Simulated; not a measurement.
# Neighbours in HfSi, shell by shell

HfSi in the hexagonal space group P6₃/mmc; a = 4.545 Å and c = 5.194 Å. Cell and atoms were relaxed with PBEsol.

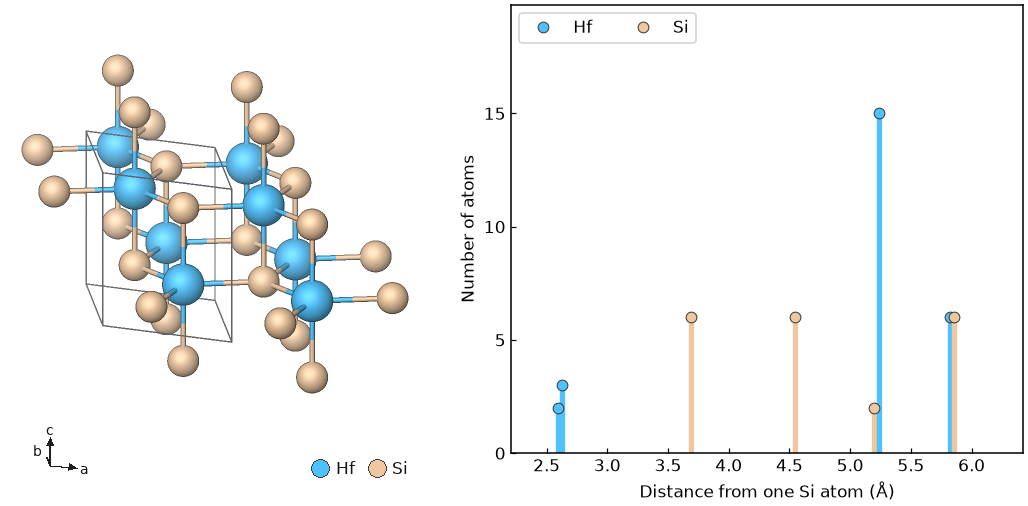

Counting outward from one Si, the atoms come in shells: 2 Hf at 2.60 Å, 3 Hf at 2.62 Å, 6 Si at 3.69 Å and 6 Si at 4.55 Å. These are the distances at which a pair distribution function of the crystal peaks. The nearest other Si atoms lie 3.69 Å away, 1.42 times as far as the first shell.

| distance (Å) | element | atoms |
| --- | --- | --- |
| 2.597 | Hf | 2 |
| 2.624 | Hf | 3 |
| 3.692 | Si | 6 |
| 4.545 | Si | 6 |
| 5.194 | Si | 2 |
| 5.238 | Hf | 15 |
| 5.820 | Hf | 6 |
| 5.856 | Si | 6 |

The structure was constructed for the calculation and doesn't come from an experiment.

The run (cell relaxation, PBEsol, HfSi, 4 atoms, k-mesh 10×10×8, cutoff 420 eV) took 8.6 s on 4 threads of Arm Neoverse V1, shared host.
